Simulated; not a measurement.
**Atomic calculation, with input and output: Db⁴⁺**

The Db⁴⁺ ion in the configuration [Rn] 5f14 6d1. Computed at this level: scalar-relativistic Kohn-Sham, PW91, spin-unpolarised, spherical densities, finite nucleus (the in-house radial solver).

## Input
```
Z 105
configuration [Rn] 5f14 6d1 7s0 7p0 6f0 7d0
relativity scalar-relativistic
functional pw91,pw91
spin unpolarised
nucleus finite rms 5.9599 fm
c 137.035999084
```

Energies in input and log are in hartree, lengths in bohr (the nuclear radius in fm).

The run was one of a batch that the task file lists, launched with:
```bash
python <driver script> task.json out
```

## Output
```
1s      1   2.0000       -5941.60232177
2s      1   2.0000       -1173.83084415
2p      1   6.0000        -920.40539509
3s      1   2.0000        -309.61138297
3p      1   6.0000        -241.24875414
3d      1  10.0000        -193.81728670
4s      1   2.0000         -85.95535595
4p      1   6.0000         -63.76109406
4d      1  10.0000         -45.68413787
4f      1  14.0000         -28.00694075
5s      1   2.0000         -21.71119061
5p      1   6.0000         -14.48005683
5d      1  10.0000          -8.12927798
5f      1  14.0000          -2.32750434
6s      1   2.0000          -4.54296197
6p      1   6.0000          -2.79381118
6d      1   1.0000          -1.40396983
7s      1   0.0000          -1.39340159
7p      1   0.0000          -1.01148881
6f      1   0.0000          -0.62052545
7d      1   0.0000          -0.64561053
Etot -39448.015423637255
Ekin 49649.91748048379
Encl -102694.4241186019
Eh 14201.369649482927
Exc -604.8784350020649
err 8.246726276241296e-09
it 16
```

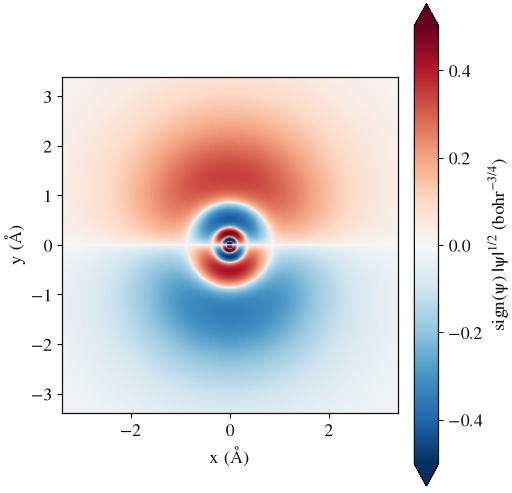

The 7p(y) orbital. In the xy plane through the nucleus, the colour gives the signed square root of ψ. (1 bohr = 0.529 Å.) The radial function comes from the spherical calculation and is multiplied by a real spherical harmonic; the overall sign is chosen so that the largest lobe of P(r) is positive; at the scalar-relativistic level it is the large component. It has the nodal plane xz and 5 radial nodes, at r = 0.0497, 0.140, 0.316, 0.677 and 1.63 bohr; only the outer 3 can be made out at this scale. The outermost maximum of P² lies at 2.99 bohr, ⟨r⟩ = 3.16 bohr, 90 % of the charge lies within 4.40 bohr, and the eigenvalue is −27.5 eV (the orbital is empty).

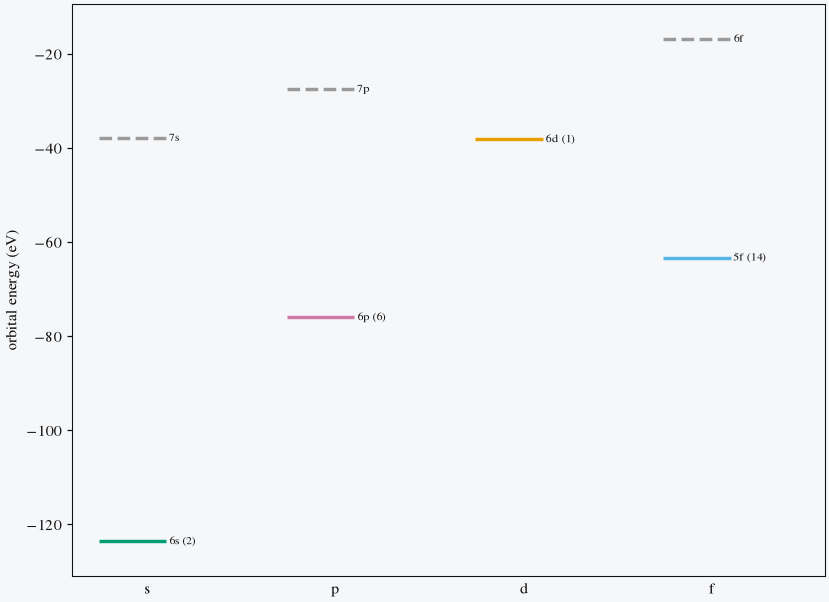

The outer levels are drawn (occupations in brackets, empty levels dashed). The highest occupied level is 6d at −38.2 eV. From the top down the occupied levels run 6d (−38.2 eV), 5f (−63.3 eV), 6p (−76.0 eV), 6s (−123.6 eV). The lowest empty level drawn is 7s at −37.9 eV.

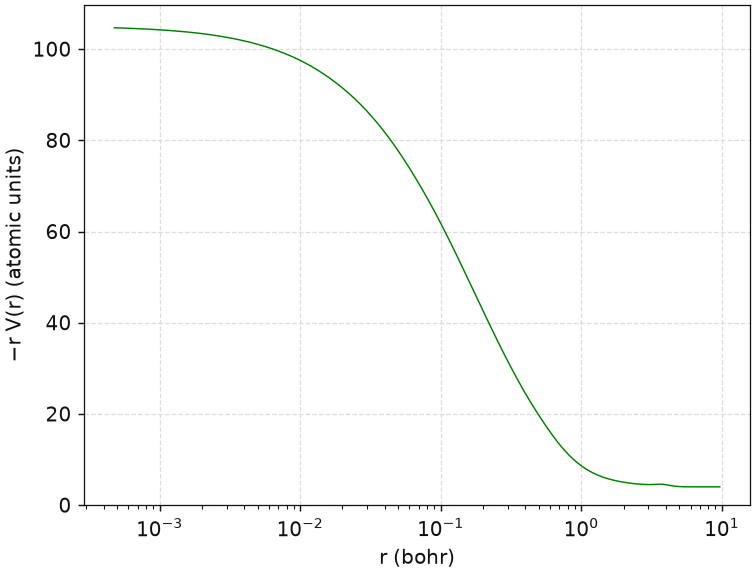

The screened charge −r V(r) of the Kohn-Sham potential. Close to the nucleus it reaches 105, near the nuclear charge 105; inside the finite nucleus, left of the plot, it would fall to zero. It falls through 54.5, midway between the nuclear and the ionic charge, at r = 0.13 bohr, and stands at 4.00 at the end of the plot (r = 9.7 bohr); the net charge is +4. The exact potential would level off one unit above the net charge.

## Key numbers

| quantity | value |
| --- | --- |
| outcome | converged |
| total energy | −39448.0154 hartree |
| kinetic energy | 49649.9175 hartree |
| electron–nucleus energy | −102694.4241 hartree |
| Hartree energy | 14201.3696 hartree |
| exchange–correlation energy | −604.878435 hartree |
| radius at density 0.001 e/bohr³ | 3.26 bohr |
| SCF iterations | 16 |
| hardware | 1 thread of Arm Neoverse N1, 77 GiB of memory available, shared host |

The run behind this took 0.28 s of wall time on one thread of Arm Neoverse N1. The machine was shared, so the time is rough.
